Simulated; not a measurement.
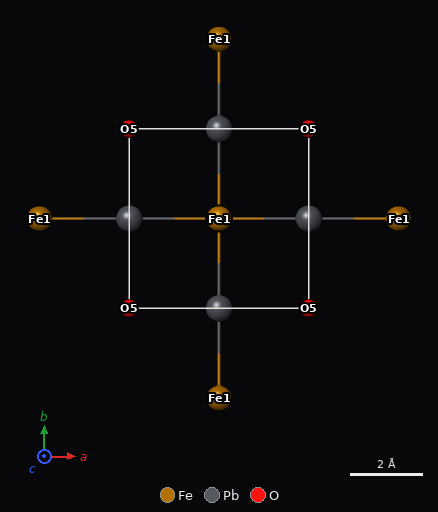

This is the input geometry for a relaxation of crystalline FePb3O (a generated structure, set up in Pm-3m) (coarse preliminary run). A ball-and-stick model of the cell of the calculation, seen along the c axis.

Theory: DFT PBE, scalar-relativistic, plane waves, PAW.

Input file:
```yaml
crystal:
  lattice:
    - [5.05270872, 0.0, 0.0]
    - [0.0, 5.05270872, 0.0]
    - [0.0, 0.0, 5.05270872]
  atoms:
    - { symbol: Fe, position: [0.5, 0.5, 0.5], spin: 4.0 }
    - { symbol: Pb, position: [0.0, 0.5, 0.5] }
    - { symbol: Pb, position: [0.5, 0.0, 0.5] }
    - { symbol: Pb, position: [0.5, 0.5, 0.0] }
    - { symbol: O, position: [0.0, 0.0, 0.0] }
basis:
  ecutwfc: 420
kpoints:
  mp_grid: { grid: [4, 4, 4] }
hamiltonian:
  xc: pbe
scf:
  occupations: { method: gaussian, width: 0.1 }
  lower_state_search: "off"
output:
  forces: true
  stress: true
  eigenvalues: true
  populations: true
magnetization:
  spin_polarized: true
relax:
  adjacent_minimum: "off"
  f_tol: 0.04
  max_steps: 70
  cell: { stress_tol: 0.4 }
```

Run as
```bash
dft run input.yaml --threads 1 --pin off --max-ram 2560MiB --backend cpu --events-out ev --progress --plain --runs-dir out
```

### Predict the outcome.

The atoms keep their places relative to the cell (all moves are under 0.005 Å). The volume changes by −5.6 %, with a = b = c 5.053 → 4.956 Å (−1.9 %). Among the contacts that change: Fe1–Pb2 2.526 → 2.478 Å. The space group stays Pm-3m (No. 221). After 2 accepted moves (3 points after the start) the energy has fallen by 18.0 meV per atom. All forces vanish by symmetry, so only the cell relaxes. The pressure goes from −3.53 to −0.23 GPa. The SCF was repeated once at an unchanged geometry on a basis and grid sized afresh for the cell, which shifted the energy by 0.8 meV per atom at most. The program noted that the starting moments weren't kept.

The structure at the end:

```
Fe Pb O
1.0
     4.95592    0.00000    0.00000
     0.00000    4.95592    0.00000
     0.00000    0.00000    4.95592
Fe Pb O
1 3 1
Direct
  0.50000 0.50000 0.50000
  0.00000 0.50000 0.50000
  0.50000 0.00000 0.50000
  0.50000 0.50000 0.00000
  0.00000 0.00000 0.00000
```

After the run, drawn alike:

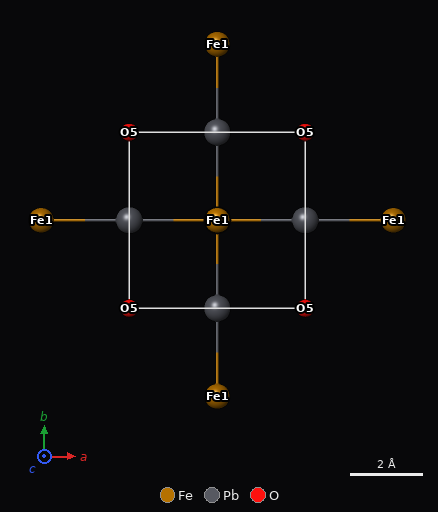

The PBE cell relaxation behind this (5 atoms in its input) took 37 s on one thread of Arm Neoverse V2, with a peak memory of 0.45 GiB. The host was shared, so the time is rough. The program was a development build.
